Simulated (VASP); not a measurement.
# The low-index faces of Sc, part 4 of 5

Which face of Sc is cheapest, and which holds its electrons hardest?

VASP 6.6.1; PBE; plane waves and PAW (Sc_sv).

So far. Step 4 (Relaxing the slab, 8 atoms, face Sc(0001)): The run ended after 7 ionic steps, 0.011 eV below its first step, once the forces on the free atoms met EDIFFG = -0.03. Step 5 (Vacuum level and density of states, 8 atoms, face …): The vacuum level lies 3.45 eV above the Fermi level at the upper face; both faces agree, as the slab has next to no dipole.

## 6. Relaxing the slab, 12 atoms, face Sc(10-10)

System of this step: Sc(10-10). The cell holds 12 atoms: 12 Sc. Cell: a = 3.320 Å, b = 5.159 Å, c = 30.335 Å, α = 90.0°, β = 90.0°, γ = 90.0°. It derives from Sc. 12 layers of hcp Sc, cut at this functional's lattice. Vacuum lies along c.

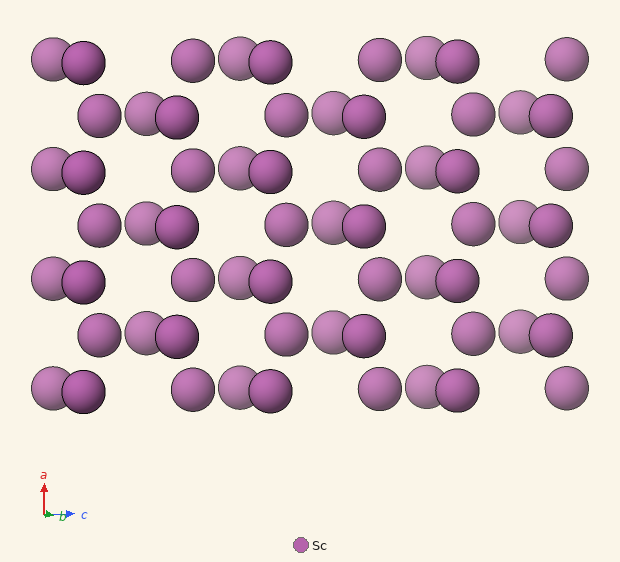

The cell of this step (scandium purple). 3×1×1 cells are drawn. Some periodic images of atoms are drawn too.

The input, INCAR:

```
SYSTEM = Sc
PREC = Normal
ENCUT = 320
EDIFF = 1E-05
NELM = 120
ISMEAR = 1
SIGMA = 0.15
LREAL = .FALSE.
ALGO = Fast
GGA = PE
NBANDS = 81
LASPH = .TRUE.
LORBIT = 11
LWAVE = .FALSE.
LCHARG = .FALSE.
KPAR = 4
IBRION = 2
NSW = 40
ISIF = 2
EDIFFG = -0.03
POTIM = 0.4
MAXMIX = 40
```

The input, POSCAR:

```
Sc
1.0
    3.3202087953      0.0000000000      0.0000000000
    0.0000000000      5.1588569146      0.0000000000
    0.0000000000      0.0000000000     30.3353875339
Sc
12
Direct
    0.0000000000      0.0000000000      0.2472360000
    0.5000000000      0.0000000000      0.3420225000
    0.5000000000      0.5000000000      0.2788315000
    0.0000000000      0.0000000000      0.4368090000
    0.0000000000      0.5000000000      0.3736180000
    0.5000000000      0.0000000000      0.5315955000
    0.5000000000      0.5000000000      0.4684045000
    0.0000000000      0.0000000000      0.6263820000
    0.0000000000      0.5000000000      0.5631910000
    0.5000000000      0.0000000000      0.7211685000
    0.5000000000      0.5000000000      0.6579775000
    0.0000000000      0.5000000000      0.7527640000
```

The input, KPOINTS:

```
Automatic mesh
0
Gamma
9 6 1
0 0 0
```

Potentials, in the order of the species: Sc_sv (PBE family, release 64).

The run is started by

```
> mpirun -np 4 vasp_std
```

The log of the run:

```text
[banner, memory and clock lines left out]
running    4 mpi-ranks, on    1 nodes
 distrk:  each k-point on    1 cores,    4 groups
 distr:  one band on    1 cores,    1 groups

 POSCAR found type information on POSCAR Sc
 POSCAR found :  1 types and      12 ions
 LDA part: xc-table for (Slater+PW92), standard interpolation
 POSCAR, INCAR and KPOINTS ok, starting setup
 FFT: planning ... GRIDC
 FFT: planning ... GRID_SOFT
 FFT: planning ... GRID
 WAVECAR not read
 entering main loop
       N       E                     dE             d eps       ncg     rms          rms(c)
DAV:   1     0.239305059522E+04    0.23931E+04   -0.50575E+04  4056   0.108E+03
DAV:   2     0.106516208614E+03   -0.22865E+04   -0.22599E+04  4296   0.679E+02
DAV:   3    -0.728560089310E+02   -0.17937E+03   -0.17237E+03  5400   0.259E+02
DAV:   4    -0.841225038182E+02   -0.11266E+02   -0.10803E+02  5328   0.543E+01
DAV:   5    -0.847670237085E+02   -0.64452E+00   -0.62642E+00  5400   0.117E+01    0.196E+01
RMM:   6    -0.130372881490E+03   -0.45606E+02   -0.16671E+02  4128   0.435E+01    0.185E+01
RMM:   7    -0.756919997600E+02    0.54681E+02   -0.13390E+01  3540   0.289E+01    0.933E+00
RMM:   8    -0.732011274970E+02    0.24909E+01   -0.17484E+01  3868   0.158E+01    0.546E+00
RMM:   9    -0.722797040037E+02    0.92142E+00   -0.41129E+00  3963   0.941E+00    0.228E+00
RMM:  10    -0.723224216609E+02   -0.42718E-01   -0.13219E+00  4039   0.532E+00    0.212E+00
RMM:  11    -0.725034785186E+02   -0.18106E+00   -0.88375E-01  4451   0.314E+00    0.273E+00
RMM:  12    -0.723490234150E+02    0.15446E+00   -0.39963E-01  4593   0.215E+00    0.171E+00
RMM:  13    -0.722902476651E+02    0.58776E-01   -0.17363E-01  4210   0.132E+00    0.390E-01
RMM:  14    -0.723001828657E+02   -0.99352E-02   -0.10813E-01  4645   0.640E-01    0.264E-01
RMM:  15    -0.723184846413E+02   -0.18302E-01   -0.68585E-02  4716   0.491E-01    0.671E-01
RMM:  16    -0.723090014167E+02    0.94832E-02   -0.30427E-02  4661   0.327E-01    0.164E-01
RMM:  17    -0.723108097754E+02   -0.18084E-02   -0.22177E-02  4148   0.178E-01    0.850E-02
RMM:  18    -0.723115544744E+02   -0.74470E-03   -0.83183E-03  3374   0.109E-01    0.359E-02
RMM:  19    -0.723122105940E+02   -0.65612E-03   -0.65660E-03  3353   0.846E-02    0.474E-02
RMM:  20    -0.723125348530E+02   -0.32426E-03   -0.39679E-03  3254   0.661E-02    0.216E-02
RMM:  21    -0.723128933003E+02   -0.35845E-03   -0.28691E-03  3108   0.450E-02    0.136E-02
RMM:  22    -0.723131389564E+02   -0.24566E-03   -0.18168E-03  2953   0.361E-02    0.875E-03
RMM:  23    -0.723133551572E+02   -0.21620E-03   -0.14087E-03  2776   0.302E-02    0.142E-02
RMM:  24    -0.723135086309E+02   -0.15347E-03   -0.88145E-04  2696   0.252E-02    0.322E-03
RMM:  25    -0.723136237039E+02   -0.11507E-03   -0.69435E-04  2528   0.203E-02    0.257E-03
RMM:  26    -0.723136955688E+02   -0.71865E-04   -0.44082E-04  2352   0.173E-02    0.356E-03
RMM:  27    -0.723137409944E+02   -0.45426E-04   -0.34263E-04  2288   0.152E-02    0.192E-03
RMM:  28    -0.723137692011E+02   -0.28207E-04   -0.22537E-04  2164   0.131E-02    0.178E-03
RMM:  29    -0.723137885032E+02   -0.19302E-04   -0.17181E-04  2147   0.123E-02    0.258E-03
RMM:  30    -0.723137994526E+02   -0.10949E-04   -0.11528E-04  1797   0.112E-02    0.107E-03
RMM:  31    -0.723138075271E+02   -0.80744E-05   -0.85913E-05  1718   0.933E-03
   1 F= -.72313808E+02 E0= -.72313097E+02  d E =-.723138E+02
 curvature:   0.00 expect dE= 0.000E+00 dE for cont linesearch  0.000E+00
 trial: gam= 0.00000 g(F)=  0.332E-01 g(S)=  0.000E+00 ort = 0.000E+00 (trialstep = 0.100E+01)
 search vector abs. value=  0.332E-01
 bond charge predicted
       N       E                     dE             d eps       ncg     rms          rms(c)
DAV:   1    -0.723096451175E+02    0.41543E-02   -0.72059E+00  4590   0.298E+01    0.361E-01
RMM:   2    -0.723416394468E+02   -0.31994E-01   -0.35170E-01  4437   0.343E+00    0.276E-01
RMM:   3    -0.723424706613E+02   -0.83121E-03   -0.43626E-02  4578   0.114E+00    0.297E-01
RMM:   4    -0.723439220754E+02   -0.14514E-02   -0.11730E-02  4062   0.592E-01    0.146E-01
RMM:   5    -0.723440638028E+02   -0.14173E-03   -0.29185E-03  4456   0.235E-01    0.723E-02
RMM:   6    -0.723440178947E+02    0.45908E-04   -0.99967E-04  3863   0.141E-01    0.363E-02
RMM:   7    -0.723441588301E+02   -0.14094E-03   -0.47158E-04  3781   0.826E-02    0.472E-02
RMM:   8    -0.723441577585E+02    0.10716E-05   -0.18308E-04  3153   0.648E-02    0.145E-02
RMM:   9    -0.723441653239E+02   -0.75655E-05   -0.99308E-05  2888   0.322E-02
   2 F= -.72344165E+02 E0= -.72343649E+02  d E =-.303578E-01
[... from here on, the cycles between the ionic steps are left out ...]
   3 F= -.72392622E+02 E0= -.72392230E+02  d E =-.788149E-01
   4 F= -.72365958E+02 E0= -.72365349E+02  d E =-.521504E-01
   5 F= -.72403089E+02 E0= -.72402650E+02  d E =-.892818E-01
   6 F= -.72403105E+02 E0= -.72402659E+02  d E =-.892977E-01
   7 F= -.72403168E+02 E0= -.72402725E+02  d E =-.893600E-01
   8 F= -.72405491E+02 E0= -.72405094E+02  d E =-.232350E-02
   9 F= -.72407393E+02 E0= -.72407079E+02  d E =-.422570E-02
  10 F= -.72407452E+02 E0= -.72407148E+02  d E =-.428495E-02
 curvature:  -2.86 expect dE=-0.605E-03 dE for cont linesearch -0.529E-06
 trial: gam= 0.13671 g(F)=  0.212E-03 g(S)=  0.000E+00 ort =-0.172E-04 (trialstep = 0.254E+01)
 search vector abs. value=  0.237E-03
 bond charge predicted
       N       E                     dE             d eps       ncg     rms          rms(c)
DAV:   1    -0.724068254833E+02    0.62104E-03   -0.32169E-01  4134   0.639E+00    0.643E-02
RMM:   2    -0.724077736078E+02   -0.94812E-03   -0.11887E-02  4532   0.571E-01    0.406E-02
RMM:   3    -0.724079318542E+02   -0.15825E-03   -0.11551E-03  4206   0.229E-01    0.420E-02
RMM:   4    -0.724079310168E+02    0.83749E-06   -0.26481E-04  3654   0.979E-02    0.337E-02
RMM:   5    -0.724079532770E+02   -0.22260E-04   -0.11003E-04  3260   0.731E-02    0.190E-02
RMM:   6    -0.724079489197E+02    0.43573E-05   -0.39128E-05  2434   0.415E-02
  11 F= -.72407949E+02 E0= -.72407649E+02  d E =-.496469E-03
 trial-energy change:   -0.000496  1 .order   -0.000451   -0.000531   -0.000372
 step:   8.4769(harm=  8.4769)  dis= 0.01370  next Energy=   -72.408339 (dE=-0.887E-03)
 reached required accuracy - stopping structural energy minimisation
```

Wall time 6.4 min (4 MPI ranks of AMD EPYC 9R45, shared host); peak memory 1.6 GiB; 25 min of CPU time.

From OUTCAR (step 6):

```text
   k-points           NKPTS =     20   k-points in BZ     NKDIM =     20   number of bands    NBANDS=     81

   ENCUT  =  320.0 eV  23.52 Ry    4.85 a.u.   4.84  7.52 44.25*2*pi/ulx,y,z

   NELECT =     132.0000    total number of electrons

 E-fermi :   0.6616

 k-point     1 :       0.0000    0.0000    0.0000
  band No.  band energies     occupation
    ...
     62       0.2343      2.00042
     63       0.3852      2.02567
     64       0.4463      2.06081
     65       0.5101      2.05233
     66       0.7022      0.56037
     67       0.7766      0.03823
     68       1.0969     -0.00032
     69       1.1347     -0.00008
     70       1.3300     -0.00000
     71       1.5217     -0.00000
    ...

  Total       -1.4409070     -3.0358993     -1.7845821      0.0000000      0.0000000      0.0000000
  in kB       -4.4430184     -9.3611567     -5.5027362      0.0000000      0.0000000      0.0000000
  external PRESSURE =      -6.4356371 kB  Pullay stress =       0.0000000 kB

 POSITION                                       TOTAL-FORCE (eV/Angst)
 -----------------------------------------------------------------------------------
      0.00000      0.00000      7.54626         0.000000      0.000000      0.027109
      1.66010      0.00000     10.28846         0.000000      0.000000      0.009234
      1.66010      2.57943      8.55433         0.000000      0.000000      0.012448
      0.00000      0.00000     13.24381         0.000000      0.000000      0.004557
      0.00000      2.57943     11.30664         0.000000      0.000000      0.023103
      1.66010      0.00000     16.12505         0.000000      0.000000     -0.007202
      1.66010      2.57943     14.21034         0.000000      0.000000      0.007202
      0.00000      0.00000     19.02875         0.000000      0.000000     -0.023103
      0.00000      2.57943     17.09157         0.000000      0.000000     -0.004557
      1.66010      0.00000     21.78106         0.000000      0.000000     -0.012448
      1.66010      2.57943     20.04693         0.000000      0.000000     -0.009234
      0.00000      2.57943     22.78912         0.000000      0.000000     -0.027109
 -----------------------------------------------------------------------------------
    total drift:                                0.000000      0.000000      0.000000

  FREE ENERGIE OF THE ION-ELECTRON SYSTEM (eV)
  ---------------------------------------------------
  free  energy   TOTEN  =       -72.4079489197 eV

  energy  without entropy=      -72.4070498823  energy(sigma->0) =      -72.40764924

[... 1 part as in an earlier step ...]

[... 15 further parts left out ...]
```

CONTCAR:

```
Sc
   1.00000000000000
     3.3202087953000001    0.0000000000000000    0.0000000000000000
     0.0000000000000000    5.1588569146000003    0.0000000000000000
     0.0000000000000000    0.0000000000000000   30.3353875339000005
  Sc
    12
Direct
     0.0000000000000000    0.0000000000000000    0.2487610669032148
     0.5000000000000000    0.0000000000000000    0.3391570329548944
     0.5000000000000000    0.5000000000000000    0.2819917287624639
     0.0000000000000000    0.0000000000000000    0.4365796979117114
     0.0000000000000000    0.5000000000000000    0.3727211168923592
     0.5000000000000000    0.0000000000000000    0.5315589414994216
     0.5000000000000000    0.5000000000000000    0.4684410585005784
     0.0000000000000000    0.0000000000000000    0.6272788831076406
     0.0000000000000000    0.5000000000000000    0.5634203020882887
     0.5000000000000000    0.0000000000000000    0.7180082712375363
     0.5000000000000000    0.5000000000000000    0.6608429670451055
     0.0000000000000000    0.5000000000000000    0.7512389330967852
```

The run keeps the 8 symmetry operations of its start, so it cannot find a distortion of lower symmetry.

The steps of the relaxation:

| step | energy less that of the first step (eV) | largest force (eV/Å) |
| --- | --- | --- |
| 1 | 0.0000 | 0.4778 |
| 2 | -0.0304 | 0.3782 |
| 3 | -0.0788 | 0.1874 |
| 4 | -0.0522 | 0.4268 |
| 5 | -0.0893 | 0.1077 |
| 6 | -0.0893 | 0.0952 |
| 7 | -0.0894 | 0.0968 |
| 8 | -0.0917 | 0.0605 |
| 9 | -0.0936 | 0.0406 |
| 10 | -0.0936 | 0.0443 |
| 11 | -0.0941 | 0.0271 |

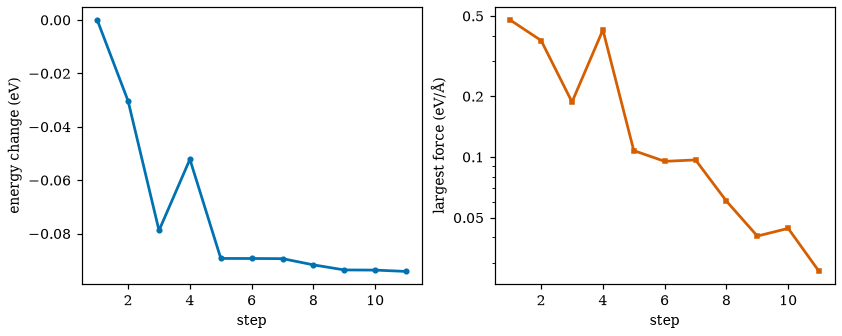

Energy and largest force along the relaxation.

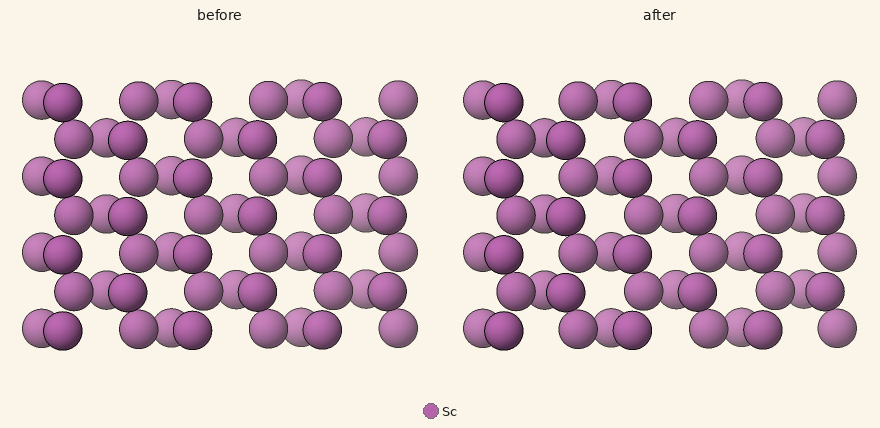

Before and after, at one scale.

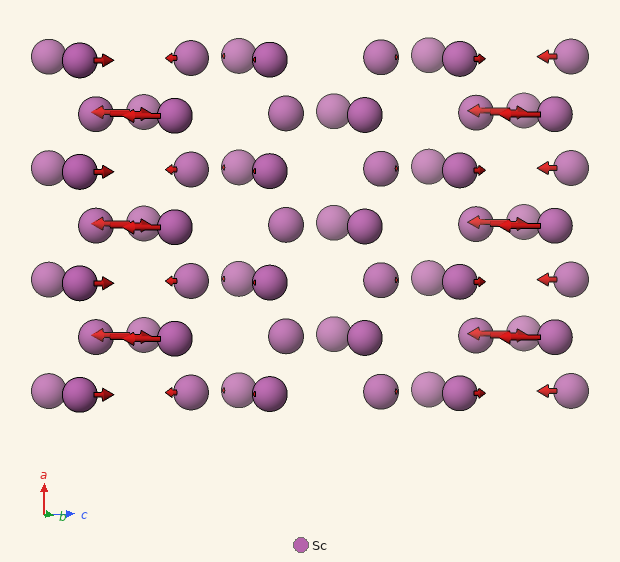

Displacements in the relaxation, exaggerated; the longest in the cell stands for 0.10 Å. 3×1×1 cells are drawn. Some periodic images of atoms are drawn too.

The atoms that moved most (Å):

```
atom     dx     dy      dz  length
Sc10  0.000  0.000  -0.096   0.096
 Sc3  0.000  0.000   0.096   0.096
Sc11  0.000  0.000   0.087   0.087
 Sc2  0.000  0.000  -0.087   0.087
Sc12  0.000  0.000  -0.046   0.046
 Sc1  0.000  0.000   0.046   0.046
 Sc5  0.000  0.000  -0.027   0.027
 Sc8  0.000  0.000   0.027   0.027
```

Final coordinates:

```
Sc
1.0
     3.32021    0.00000    0.00000
     0.00000    5.15886    0.00000
     0.00000    0.00000   30.33539
Sc
12
Direct
  0.00000 0.00000 0.24876
  0.50000 0.00000 0.33916
  0.50000 0.50000 0.28199
  0.00000 0.00000 0.43658
  0.00000 0.50000 0.37272
  0.50000 0.00000 0.53156
  0.50000 0.50000 0.46844
  0.00000 0.00000 0.62728
  0.00000 0.50000 0.56342
  0.50000 0.00000 0.71801
  0.50000 0.50000 0.66084
  0.00000 0.50000 0.75124
```

This step gave:

```
electronic cycles       : 111
electrons               : 132
free energy (TOTEN)     : -72.4079 eV
energy at zero smearing : -72.4076 eV
Fermi energy            : 0.6616 eV
```

The run ended after 11 ionic steps, 0.094 eV below its first step, once the forces on the free atoms met EDIFFG = -0.03.

(Part 4 of 5 ends here.)

[Lines on the potential files, build, host, timing and source positions are cut from VASP's logs without a mark.]

[Logs are printed without paths, hosts, clocks, repeated set-up lines and the standing remarks that a program may print on its own settings, such as how far it seeks lower states.]

[Hosts, paths, dates, database ids (printed as entryN), source tags and the programs' standing remarks are cut or masked in the printed files.]

[Runs that stopped without an error message from VASP are left out.]

[In band tables of VASP the shares of atoms and orbitals are scaled to a sum of 1 inside the atoms' spheres.]
